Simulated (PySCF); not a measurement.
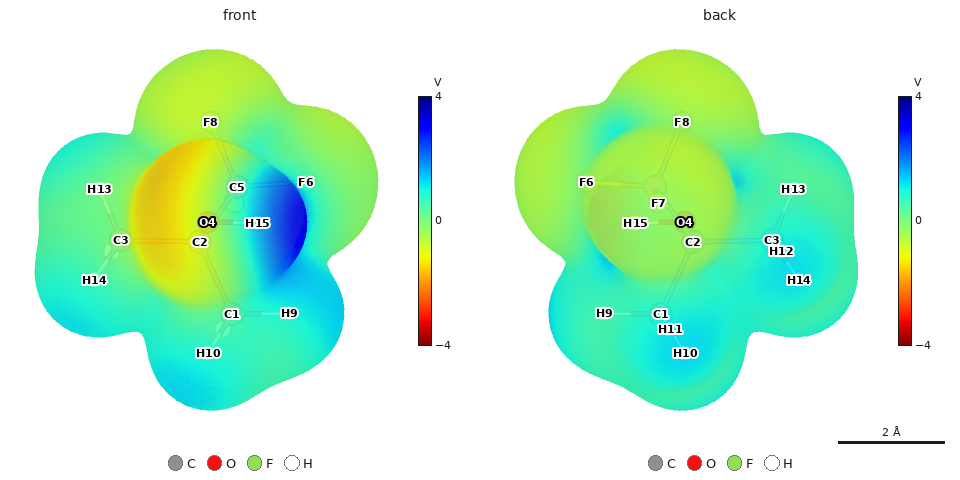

Figure. C4H7F3O (SMILES CC(C)(O)C(F)(F)F). The electrostatic potential painted on the density surface at 0.004 e/bohr³, seen from the front and from behind; red is negative and blue positive.

Geometry: GFN2-xTB, NEB image 0 of 0 to 8.

Level of theory: PySCF 2.14.0, PBE0/pcSseg-1, SCF density, gas phase, non-relativistic.

```xyz
15

C    -0.2195    1.4102   -0.3093
C     0.1076    0.0291    0.2651
C     1.4306   -0.5130   -0.2705
O     0.1913    0.0512    1.6678
C    -1.0265   -0.9412   -0.1346
F    -2.2006   -0.5616    0.4075
F    -1.2178   -0.9931   -1.4611
F    -0.8112   -2.1951    0.2738
H    -1.1892    1.7537    0.0475
H     0.5427    2.1144    0.0129
H    -0.2376    1.3755   -1.3951
H     1.3865   -0.6230   -1.3501
H     1.6395   -1.4768    0.1857
H     2.2262    0.1760   -0.0052
H    -0.6263    0.4016    2.0438
```

Which sites attract a positive test charge, and which a negative one?

Answer. A positive charge is drawn to the negative regions and a negative charge to the positive ones. The most negative region (about −1.6 V, or −37 kcal/mol for a unit charge) lies over O4, the most positive (about +3.0 V, or +69 kcal/mol for a unit charge) over H15. O4 is a likely acceptor of a hydrogen bond.

Time and hardware: the PBE0/pcSseg-1 NMR shielding run behind this (15 atoms in its input) took 34 s on one thread of Arm Neoverse V2, with a peak memory of 0.77 GiB. The host was shared with other jobs.
